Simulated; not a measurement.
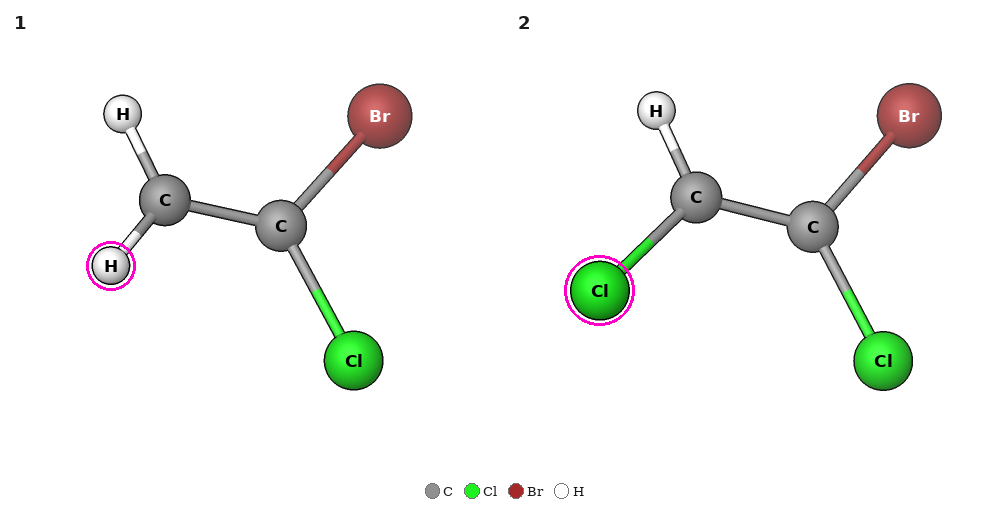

2 molecules with one skeleton, seen from the same side and at one scale; the atom that differs is circled. Charge 0, singlet. Computed geometries: PBE0-D4/def2-TZVP optimisations, one conformation each. Properties computed with an electronic-structure code.

One atom differs, called X below: H in panel 1, Cl in panel 2. Their formulas are C2H2BrCl (`C=C(Cl)Br`), C2HBrCl2 (`Cl/C=C(\Cl)Br`).

### In which is the HOMO–LUMO gap larger (B3LYP-D4/def2-TZVPP)?

In panel 1 (X = H).

### In which is the HOMO energy (Kohn–Sham orbital) higher (B3LYP-D4/def2-TZVPP)?

In panel 2 (X = Cl).

Give the values. With PBE0-D4/def2-TZVP: length of X–C (Å), angle H–C–X (°). With B3LYP-D4/def2-TZVPP: dipole moment (D), HOMO energy (Kohn–Sham orbital) (eV), HOMO–LUMO gap (eV).

```tsv
quantity	1 (H)	2 (Cl)	2 − 1
length of X–C (Å)	1.082	1.703	+0.621
angle H–C–X (°)	119.2	115.3	−3.9
dipole moment (D)	1.22	0.79	−0.43
HOMO energy (Kohn–Sham orbital) (eV)	−7.28	−7.06	+0.22
HOMO–LUMO gap (eV)	6.41	5.99	−0.42
```

Wall times with 6 atoms in the input: B3LYP-D4/def2-TZVPP single point (2 runs), 2.6 to 3.9 s each; PBE0-D4/def2-TZVP relaxation (2 runs), 13 to 22 s each. They ran on 2 to 4 threads of AMD EPYC 7B13 (where recorded). This isn't a like-for-like benchmark. Some hosts were shared with other jobs. The program was a development build.
